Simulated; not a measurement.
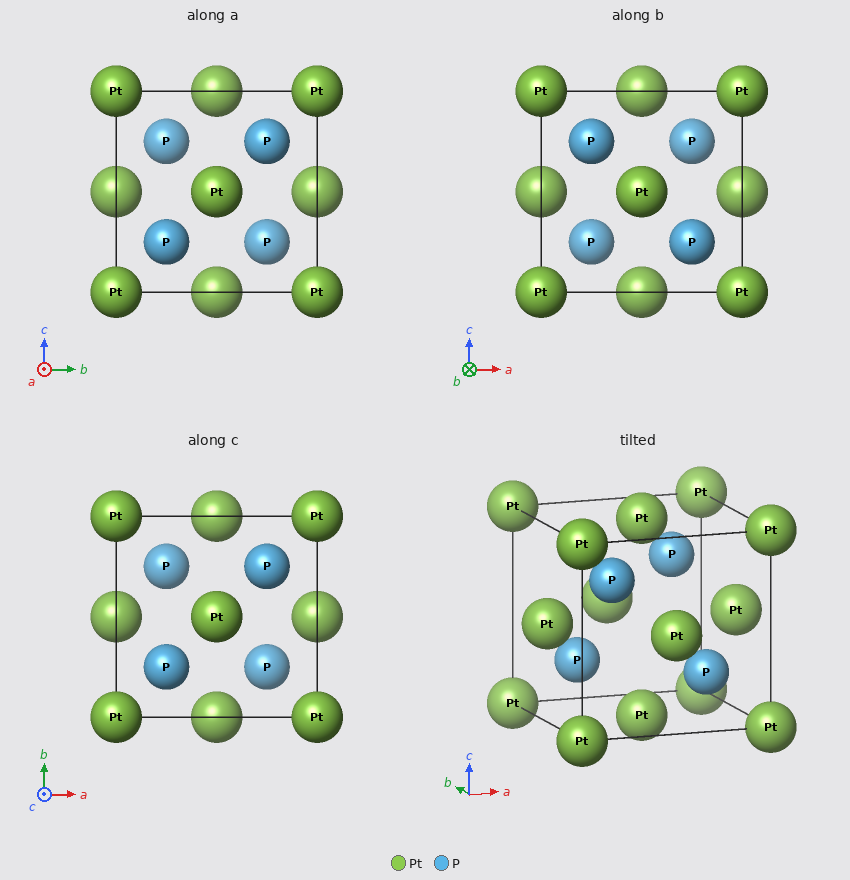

An orthographic spheres-only view of the structure, along the a axis, along the b axis, along the c axis and slightly off an axis. The outline marks the conventional unit cell.

Lattice parameters: a = 5.0308 Å, b = 5.0308 Å, c = 5.0308 Å, α = 90.000°, β = 90.000°, γ = 90.000°.

### Express the structure as a CIF in P1 with every atom of the cell.

```cif
data_structure
_symmetry_space_group_name_H-M 'P 1'
_symmetry_Int_Tables_number 1
_cell_length_a 5.0308
_cell_length_b 5.0308
_cell_length_c 5.0308
_cell_angle_alpha 90.000
_cell_angle_beta 90.000
_cell_angle_gamma 90.000
_cell_volume 127.32
loop_
_atom_site_label
_atom_site_type_symbol
_atom_site_fract_x
_atom_site_fract_y
_atom_site_fract_z
_atom_site_occupancy
Pt1 Pt 0.0000 0.0000 0.0000 1
P1 P 0.2500 0.2500 0.7500 1
Pt2 Pt 0.0000 0.5000 0.5000 1
P2 P 0.2500 0.7500 0.2500 1
Pt3 Pt 0.5000 0.0000 0.5000 1
P3 P 0.7500 0.2500 0.2500 1
Pt4 Pt 0.5000 0.5000 0.0000 1
P4 P 0.7500 0.7500 0.7500 1
```

Its origin is a structure type filled with these elements by a generator (whether the compound takes this form wasn't checked). Earlier steps of the study, as a rule a relaxation of our own, may have changed the cell and positions, so they can lie some per cent off the listed ones. The program was used for an electronic-structure calculation on it.

At this level of theory the run's own cell isn't at rest (compressed, at 41 GPa), so its distances can differ from those at equilibrium, the more so the softer the solid.

The PBE single point behind this (2 atoms in its input) took 0.72 s of wall time on 2 threads of Arm Neoverse V2, with a peak memory of 0.28 GiB. Command: `dft run input.yaml --threads 2 --pin off --max-ram 2662MiB --backend cpu --events-out ev --progress --plain --runs-dir out`. The host was shared with other jobs. The program was a development build.
